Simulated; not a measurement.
# Run report: Pt, geometry relaxation

Pt (Fm-3m, 1 atom in the cell), computed with DFT PBE, scalar-relativistic, plane waves, PAW, no spin polarisation.

Figures and captions count atoms from 1; the log counts them from 0 in places.

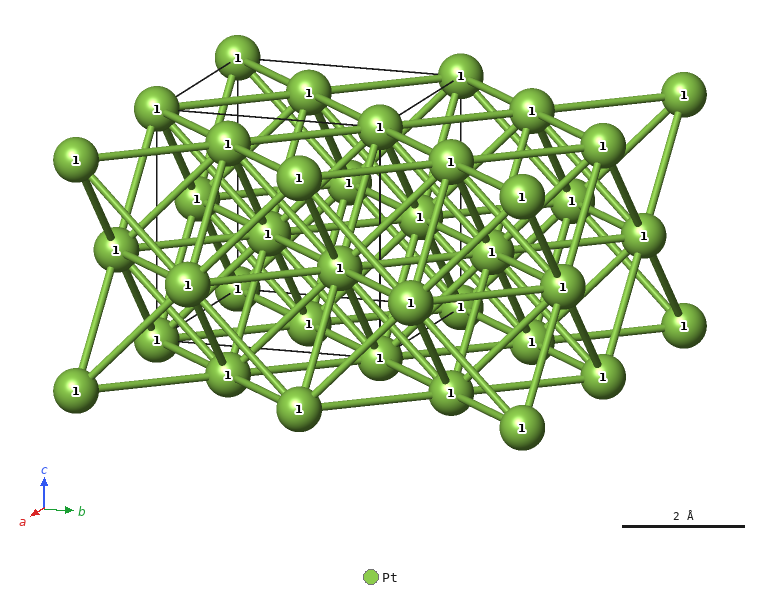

Fig. 1: The input geometry (ball-and-stick view of the cell 4 times as large as that of the calculation, set on its symmetry axes, repeated 2 × 2 × 1, seen slightly off an axis; atoms are numbered from 1 in the order of the input).

Key numbers:

| quantity | value |
| --- | --- |
| outcome | converged |
| space group (tolerance 0.01 Å) | Fm-3m (225) |
| electrons treated | 18 |
| free energy | −12523.0033 eV |
| Fermi energy | 22.275 eV |
| gap on the k-point mesh | none (metallic) |
| pressure | −0.11 GPa |
| final volume | 15.61 Å³ |
| largest force (length of the vector) at the end | under 0.001 eV/Å |
| final cell | a = 2.805 Å, b = 2.805 Å, c = 2.805 Å, α = 60.00°, β = 60.00°, γ = 60.00° |
| hardware | 8 threads of Arm Neoverse V2, 24 GiB of memory available, shared host |
| wall time | 0.82 s (CPU time 3 s) |
| peak memory | 0.28 GiB |

Spin–orbit coupling is left out, which matters for Pt.

Input file:
```yaml
crystal:
  lattice:
    - [0.0, 1.9600012148, 1.9600012148]
    - [1.9600012148, 0.0, 1.9600012148]
    - [1.9600012148, 1.9600012148, 0.0]
  atoms:
    - { symbol: Pt, position: [0.0, 0.0, 0.0] }
basis:
  ecutwfc: 420
kpoints:
  mp_grid: { grid: [8, 8, 8] }
hamiltonian:
  xc: pbe
scf:
  occupations: { method: gaussian, width: 0.1 }
output:
  forces: true
  stress: true
  eigenvalues: true
relax:
  adjacent_minimum: "off"
  f_tol: 0.05
  max_steps: 80
  cell: { stress_tol: 0.5 }
```

Launch command:
```bash
dft run input.yaml --threads 8 --pin off --max-ram 15360MiB --backend cpu --events-out ev --progress --plain --runs-dir out
```

What the program printed:
```
Engine: dft, aarch64-unknown-linux-gnu
Pseudopotentials: kind: paw
Pseudopotential: Pt, paw, valence charge 18, recommended cutoff 420 eV (normal), Pt.paw
Functional definition: PBE
  parameter kappa = 0.804
  parameter beta = 0.06672455060314922
  exchange = pbe_x(kappa = kappa, mu = beta*pi^2/3)
  correlation = pbe_c(beta = beta)
Crystal: 1 atoms, lattice volume = 15.059 Å³
Basis set: ecut = 420 eV, 283 PW (Γ), exchange–correlation on 40×40×40 points (8 copies of the dense FFT grid, shifted against one another)
Bands: 13, of which v1, the nominal top of the filled ones, is band 9 counted from 1 (8 counted from 0)
Symmetry: 48 space group operations
Space group: Fm-3m (ITA 225), of the structure as read, at distance tolerance 2.5e-5 Å
k-points: 29 of 512
Non-local potential: Pt, projectors of the file, l = 0: 3, l = 1: 2, l = 2: 2, l = 3: 1
PAW form: soft (Blöchl's): semilocal exchange-correlation on the pseudo side does not see the compensation charge
PAW one-centre angular grid: Pt, 590 points (default); XC on 64 Gauss nodes
Initial density: superposition of atomic densities (neutral atoms: chi_scale 0, normalization atom), corrected by the library's trained network
Initial wavefunctions: pseudopotential atomic-orbital guess
Functional: x = pbe(κ = 0.804, μ = 0.2195149727645171), c = pbe(β = 0.06672455060314922)
SCF iter   1: F=—  HF=-12522.987349 eV  |F-HF|=—  |Δ(HF+E_count)|=         —  Δρ=4.32e-3  dr2=1.69e-3  ethr=1.77e-3  ⟨swp⟩=5.0  Hψ=2062  notcnv=0
preconditioner: auto → none  [metal: Δε(μ)=0.138 eV  Ē_g=14.151 eV  σ=0.100 eV  W_gap=0.48  n_scr=8 (ndim 8)  ℏωp=30.3 eV  f_vac=0.000  D(μ)=1.75/eV (n_scr^D=26)  sad-step TF]
SCF iter   2: F=—  HF=-12522.987104 eV  |F-HF|=—  |Δ(HF+E_count)|=   2.45e-4  Δρ=2.32e-3  dr2=4.60e-4  ethr=9.36e-6  ⟨swp⟩=1.6  Hψ=670  notcnv=0
SCF iter   3: F=—  HF=-12522.987174 eV  |F-HF|=—  |Δ(HF+E_count)|=   6.97e-5  Δρ=2.56e-4  dr2=6.23e-6  ethr=2.55e-6  ⟨swp⟩=2.1  Hψ=530  notcnv=0
SCF iter   4: F=—  HF=-12522.987170 eV  |F-HF|=—  |Δ(HF+E_count)|=   3.53e-6  Δρ=6.42e-5  dr2=2.72e-7  ethr=3.46e-8  ⟨swp⟩=2.1  Hψ=572  notcnv=0
iter 5 did not close the SCF: its close was put off for the readings that it lacked (scf_convergence_deferred on its scf_iter line)
SCF iter   5: F=-12522.987171 eV  HF=-12522.987171 eV  |F-HF|=9.86e-10  |Δ(HF+E_count)|=   1.58e-7  Δρ=8.70e-6  dr2=6.97e-9  ethr=1.51e-9  ⟨swp⟩=2.1  Hψ=496  notcnv=0
SCF iter   6: F=-12522.987171 eV  HF=-12522.987171 eV  |F-HF|=2.73e-11  |Δ(HF+E_count)|=   1.20e-9  Δρ=7.65e-7  dr2=7.02e-11  ethr=3.87e-11  ⟨swp⟩=2.3  Hψ=1193  notcnv=0
SCF 1 converged in 6 iterations: F = -12522.987171 eV  dr2 = 7.02e-11
  greatest PAW one-centre occupation: 1.000 electrons in one spin orbital (limit 2), on the Pt atom at site 0 (counted from 0), in its partial waves of l = 0
relax step   1: F+E_penalty+E_count = -12522.98717057 eV  Δ(F+E_penalty+E_count) = +0.000e0 eV  max|allowed force component| = 0.000e0 eV/Å  Δτ_max = 0.0000 Å  P = +9.863 GPa  Ω = 15.059 Å³  (6 SCF iters, dr2 threshold 1.00e-7 eV, accepted)
Crystal: 1 atoms, lattice volume = 16.556 Å³
Basis set: ecut = 420 eV, 331 PW (Γ), exchange–correlation on 40×40×40 points (8 copies of the dense FFT grid, shifted against one another)
Initial density: handed on by an earlier stage of this run
Initial wavefunctions: those handed on with the density
iter 1 solved again at ethr=4.24e-5 eV; its pass at ethr=3.10e-3 eV (dr2=7.63e-3 eV) is discarded
SCF iter   1: F=—  HF=-12522.964323 eV  |F-HF|=—  |Δ(HF+E_count)|=         —  Δρ=7.64e-3  dr2=7.78e-3  ethr=4.24e-5  ⟨swp⟩=1.0  Hψ=2585  notcnv=0
preconditioner: auto → none  [insulator: Δε(μ)=0.136 eV  Ē_g=13.146 eV  σ=0.100 eV  W_gap=0.53  n_scr=8 (ndim 8)  ℏωp=28.9 eV  f_vac=0.000  D(μ)=2.34/eV (n_scr^D=26)  ε∞_Penn≈5.8]
SCF iter   2: F=—  HF=-12522.962976 eV  |F-HF|=—  |Δ(HF+E_count)|=   1.35e-3  Δρ=3.69e-3  dr2=9.83e-4  ethr=4.24e-5  ⟨swp⟩=2.0  Hψ=509  notcnv=0
SCF iter   3: F=—  HF=-12522.962823 eV  |F-HF|=—  |Δ(HF+E_count)|=   1.53e-4  Δρ=1.59e-3  dr2=1.63e-4  ethr=5.46e-6  ⟨swp⟩=2.7  Hψ=626  notcnv=0
SCF iter   4: F=—  HF=-12522.962840 eV  |F-HF|=—  |Δ(HF+E_count)|=   1.67e-5  Δρ=4.91e-4  dr2=1.51e-5  ethr=9.05e-7  ⟨swp⟩=1.0  Hψ=377  notcnv=0
SCF iter   5: F=—  HF=-12522.962848 eV  |F-HF|=—  |Δ(HF+E_count)|=   8.41e-6  Δρ=6.79e-5  dr2=2.93e-7  ethr=8.39e-8  ⟨swp⟩=1.2  Hψ=413  notcnv=0
SCF iter   6: F=-12522.962848 eV  HF=-12522.962848 eV  |F-HF|=9.04e-10  |Δ(HF+E_count)|=   1.15e-7  Δρ=5.67e-6  dr2=1.58e-9  ethr=5.56e-10  ⟨swp⟩=4.4  Hψ=1305  notcnv=0
SCF 2 converged in 6 iterations: F = -12522.962848 eV  dr2 = 1.58e-9
relax step   2: F+E_penalty+E_count = -12522.96284814 eV  Δ(F+E_penalty+E_count) = +2.432e-2 eV  max|allowed force component| = 0.000e0 eV/Å  Δτ_max = 0.0000 Å  P = -12.500 GPa  Ω = 16.556 Å³  energy of the carried Pulay correction = -7.139e-4 eV  (6 SCF iters, dr2 threshold 1.00e-7 eV, rejected (line search))
Crystal: 1 atoms, lattice volume = 15.684 Å³
iter 1 solved again at ethr=1.34e-5 eV; its pass at ethr=3.10e-3 eV (dr2=2.41e-3 eV) is discarded
SCF iter   1: F=—  HF=-12523.003296 eV  |F-HF|=—  |Δ(HF+E_count)|=         —  Δρ=4.35e-3  dr2=2.34e-3  ethr=1.34e-5  ⟨swp⟩=1.0  Hψ=2643  notcnv=0
preconditioner: auto → none  [metal: Δε(μ)=0.133 eV  Ē_g=13.700 eV  σ=0.100 eV  W_gap=0.50  n_scr=8 (ndim 8)  ℏωp=29.6 eV  f_vac=0.000  D(μ)=1.90/eV (n_scr^D=26)]
SCF iter   2: F=—  HF=-12523.002755 eV  |F-HF|=—  |Δ(HF+E_count)|=   5.41e-4  Δρ=1.94e-3  dr2=2.04e-4  ethr=1.30e-5  ⟨swp⟩=2.0  Hψ=511  notcnv=0
SCF iter   3: F=—  HF=-12523.002736 eV  |F-HF|=—  |Δ(HF+E_count)|=   1.92e-5  Δρ=7.97e-4  dr2=3.68e-5  ethr=1.13e-6  ⟨swp⟩=2.1  Hψ=647  notcnv=0
SCF iter   4: F=—  HF=-12523.002739 eV  |F-HF|=—  |Δ(HF+E_count)|=   2.79e-6  Δρ=4.77e-5  dr2=9.47e-8  ethr=2.05e-7  ⟨swp⟩=1.1  Hψ=381  notcnv=0
SCF iter   5: F=—  HF=-12523.002739 eV  |F-HF|=—  |Δ(HF+E_count)|=   2.40e-7  Δρ=9.34e-6  dr2=4.43e-9  ethr=5.26e-10  ⟨swp⟩=2.0  Hψ=625  notcnv=0
SCF iter   6: F=-12523.002739 eV  HF=-12523.002739 eV  |F-HF|=2.36e-11  |Δ(HF+E_count)|=   1.66e-9  Δρ=1.30e-6  dr2=7.23e-11  ethr=5.56e-12  ⟨swp⟩=4.0  Hψ=1234  notcnv=0
SCF 3 converged in 6 iterations: F = -12523.002739 eV  dr2 = 7.23e-11
relax step   3: F+E_penalty+E_count = -12523.00273866 eV  Δ(F+E_penalty+E_count) = -1.557e-2 eV  max|allowed force component| = 0.000e0 eV/Å  Δτ_max = 0.0000 Å  P = -1.252 GPa  Ω = 15.684 Å³  energy of the carried Pulay correction = -3.067e-4 eV  (6 SCF iters, accepted)
Crystal: 1 atoms, lattice volume = 15.611 Å³
Basis set: ecut = 420 eV, 307 PW (Γ), exchange–correlation on 40×40×40 points (8 copies of the dense FFT grid, shifted against one another)
iter 1 solved again at ethr=5.61e-8 eV; its pass at ethr=3.10e-3 eV (dr2=1.01e-5 eV) is discarded
SCF iter   1: F=—  HF=-12523.003085 eV  |F-HF|=—  |Δ(HF+E_count)|=         —  Δρ=3.35e-4  dr2=1.21e-5  ethr=5.61e-8  ⟨swp⟩=2.0  Hψ=2406  notcnv=0
preconditioner: auto → none  [insulator: Δε(μ)=0.137 eV  Ē_g=13.763 eV  σ=0.100 eV  W_gap=0.51  n_scr=8 (ndim 8)  ℏωp=29.7 eV  f_vac=0.000  D(μ)=1.89/eV (n_scr^D=26)  ε∞_Penn≈5.7]
SCF iter   2: F=—  HF=-12523.003082 eV  |F-HF|=—  |Δ(HF+E_count)|=   2.54e-6  Δρ=1.60e-4  dr2=1.32e-6  ethr=5.61e-8  ⟨swp⟩=2.1  Hψ=524  notcnv=0
SCF iter   3: F=—  HF=-12523.003082 eV  |F-HF|=—  |Δ(HF+E_count)|=   2.50e-8  Δρ=6.34e-5  dr2=2.33e-7  ethr=7.35e-9  ⟨swp⟩=2.1  Hψ=644  notcnv=0
SCF iter   4: F=-12523.003082 eV  HF=-12523.003082 eV  |F-HF|=4.22e-10  |Δ(HF+E_count)|=   3.64e-8  Δρ=4.00e-6  dr2=5.85e-10  ethr=5.56e-10  ⟨swp⟩=3.9  Hψ=1087  notcnv=0
SCF 4 converged in 4 iterations: F = -12523.003082 eV  dr2 = 5.85e-10
relax step   4: F+E_penalty+E_count = -12523.00308226 eV  Δ(F+E_penalty+E_count) = -3.436e-4 eV  max|allowed force component| = 0.000e0 eV/Å  Δτ_max = 0.0000 Å  P = -0.097 GPa  Ω = 15.611 Å³  energy of the carried Pulay correction = -2.715e-4 eV  (4 SCF iters, dr2 threshold 1.00e-7 eV, accepted)
Initial wavefunctions: pseudopotential atomic-orbital guess (no wavefunctions were taken with the density)
iter 1 solved again at ethr=8.63e-9 eV; its pass at ethr=3.10e-3 eV (dr2=1.55e-6 eV) is discarded
SCF iter   1: F=—  HF=-12523.003330 eV  |F-HF|=—  |Δ(HF+E_count)|=         —  Δρ=1.06e-4  dr2=2.88e-7  ethr=8.63e-9  ⟨swp⟩=3.0  Hψ=3039  notcnv=0
SCF iter   2: F=—  HF=-12523.003329 eV  |F-HF|=—  |Δ(HF+E_count)|=   9.99e-8  Δρ=4.91e-5  dr2=5.41e-8  ethr=1.60e-9  ⟨swp⟩=2.1  Hψ=640  notcnv=0
SCF iter   3: F=—  HF=-12523.003330 eV  |F-HF|=—  |Δ(HF+E_count)|=   7.98e-8  Δρ=8.10e-6  dr2=5.94e-9  ethr=3.01e-10  ⟨swp⟩=2.5  Hψ=562  notcnv=0
SCF iter   4: F=-12523.003330 eV  HF=-12523.003330 eV  |F-HF|=3.53e-10  |Δ(HF+E_count)|=  6.48e-10  Δρ=2.34e-6  dr2=1.67e-10  ethr=5.56e-12  ⟨swp⟩=4.4  Hψ=1414  notcnv=0
SCF 5 converged in 4 iterations: F = -12523.003330 eV  dr2 = 1.67e-10
relax step   5: F+E_penalty+E_count = -12523.00332950 eV  Δ(F+E_penalty+E_count) = -2.472e-4 eV  max|allowed force component| = 0.000e0 eV/Å  Δτ_max = 0.0000 Å  P = -0.114 GPa  Ω = 15.611 Å³  stress off target by 1.14e-1 GPa  SCF on the basis re-selected at this cell (its energy is not comparable with the rows above)  (4 SCF iters)
```

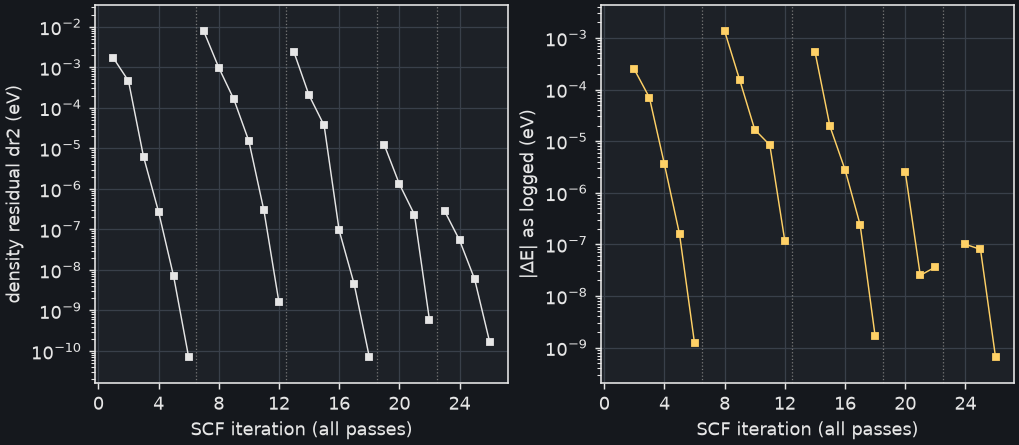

Fig. 2: Convergence of the self-consistent field: density residual dr2 and size of the energy change against the SCF iteration. The dotted lines part the SCF passes of the relaxation: geometry steps, rejected trials and re-solves on a re-selected basis. The 5 passes take 4 to 6 iterations each, 26 in all.

```
basis re-selected at this cell: Δ(F+E_penalty+E_count) = -2.472e-4 eV, ΔP = -0.017 GPa vs the last step (what re-selecting the basis moved, of the pressure what is left beyond the Pulay correction that the steps carried, after the strain that the cell walked since its last selection, with what the two solves' SCF thresholds leave and, on support functions, any second-order correction that the steps lacked; it is no measure of the basis error at this ecutwfc). This SCF's stress stands 1.14e-1 GPa from its target on what of the cell is left free (relax.cell.stress_tol is 5.00e-1 GPa) and its largest allowed force component is 0.00e0 eV/Å (relax.f_tol is 5.00e-2 eV/Å): within both
SCF converged after 4 iterations
Free energy (F): -12523.003330 eV
Harris-Foulkes:  -12523.003330 eV  (|F-HF|=3.53e-10)
Internal energy: -12522.993857 eV  (E = F + TS)
E sigma→0 (E₀):  -12522.998593 eV
Entropy (-TS):   -0.009472 eV (-9.472 meV/atom)
Fermi energy:    22.275239 eV
--- Per-component energies (eV) ---
  E_band       = -145.110401
  E_kinetic    = 636.760030
  E_local      = -1505.549105  (includes V_loc(G=0)·N_el)
  E_nonlocal   = 199.609272
  E_hartree    = 557.437409
  E_xc         = -261.610973
  E_vxc        = -302.618345  (∫ρ·V_xc dr)
  E_paw        = -9453.808494  (= ΣΔE_a)
  E_vpaw       = -288.187146  (= ΣTr[D̂ρ^β])
  E_aug_tail   = 0.000199  (compensation charges beyond the density's cutoff)
  E_ewald      = -2695.832195
  E_smearing   = -0.009472  (= −TS)
  E_closure    = -0.000000  (closes the sum)
  Σ components = -12523.003330   (vs F -12523.003330, Δ=0.00e0)
--- Forces (eV/Å), atoms counted from 1 ---
  atom   1  Pt    -0.00000000    -0.00000000    -0.00000000
  max |Σ_I F_I| component: 4.11e-32 eV/Å
--- Stress (GPa, compression-positive) ---
       -0.113878      -0.000000      -0.000000
       -0.000000      -0.113878      -0.000000
       -0.000000      -0.000000      -0.113878
  P = ⅓ Tr σ = -0.1139 GPa (-1.139 kbar)
--- Band table (eV; the first three rows and the last of 29) ---
  k-point 0: bands = ["-76.0961", "-30.1051", "-30.1051", "-30.1051", "12.4938", "18.7226", "18.7226", "18.7226", "20.7584", "20.7584", "37.0522", "41.7997", "41.7997"]
  k-point 1: bands = ["-76.0921", "-30.1671", "-30.1141", "-30.1141", "13.0867", "18.4967", "18.9315", "18.9315", "20.6661", "20.6661", "37.8742", "39.3541", "42.6698"]
  k-point 2: bands = ["-76.0822", "-30.3148", "-30.1357", "-30.1357", "14.4879", "18.4011", "19.0784", "19.0784", "20.9344", "20.9344", "35.4345", "38.6253", "44.5213"]
  k-point 28: bands = ["-76.0590", "-30.3812", "-30.3812", "-30.2652", "16.9593", "18.0036", "18.0036", "20.4246", "22.7708", "29.2207", "30.4415", "30.4415", "34.0773"]
--- Relaxed structure (4 steps of the walk, 3 accepted, 1 SCFs on fresh bases) ---
  F+E_penalty+E_count = -12523.00332950 eV   max|allowed force component| = 0.000e0 eV/Å   (the final SCF, on the basis selected at the relaxed cell)
  cell:  # Å, volume = 15.6114 Å³
    - [-1.3777408285821592e-33, 1.9836737138965053, 1.9836737138965053]
    - [1.9836737138965053, -1.2101508578127024e-34, 1.9836737138965053]
    - [1.9836737138965053, 1.9836737138965053, 3.1647037235562486e-35]
  atoms:
    - { symbol: Pt, position: [0.0, 0.0, 0.0] }
```

Trajectory as extended XYZ (Å, eV, eV/Å), 5 frames, from step=1 to step=5:
```
1
Lattice="0.0000 1.9600 1.9600 1.9600 0.0000 1.9600 1.9600 1.9600 0.0000" Properties=species:S:1:pos:R:3:forces:R:3 step=1 energy=-12522.98717 pressure_GPa=9.86
Pt    0.0000    0.0000    0.0000    0.0000   0.0000   0.0000
1
Lattice="0.0000 2.0229 2.0229 2.0229 0.0000 2.0229 2.0229 2.0229 0.0000" Properties=species:S:1:pos:R:3:forces:R:3 step=2 energy=-12522.96285 pressure_GPa=-12.50 accepted=F
Pt    0.0000    0.0000    0.0000    0.0000   0.0000   0.0000
1
Lattice="0.0000 1.9868 1.9868 1.9868 0.0000 1.9868 1.9868 1.9868 0.0000" Properties=species:S:1:pos:R:3:forces:R:3 step=3 energy=-12523.00274 pressure_GPa=-1.25
Pt    0.0000    0.0000    0.0000    0.0000   0.0000   0.0000
1
Lattice="0.0000 1.9837 1.9837 1.9837 0.0000 1.9837 1.9837 1.9837 0.0000" Properties=species:S:1:pos:R:3:forces:R:3 step=4 energy=-12523.00308 pressure_GPa=-0.10
Pt    0.0000    0.0000    0.0000    0.0000   0.0000   0.0000
1
Lattice="0.0000 1.9837 1.9837 1.9837 0.0000 1.9837 1.9837 1.9837 0.0000" Properties=species:S:1:pos:R:3:forces:R:3 step=5 energy=-12523.00333 pressure_GPa=-0.11
Pt    0.0000    0.0000    0.0000    0.0000   0.0000   0.0000
```
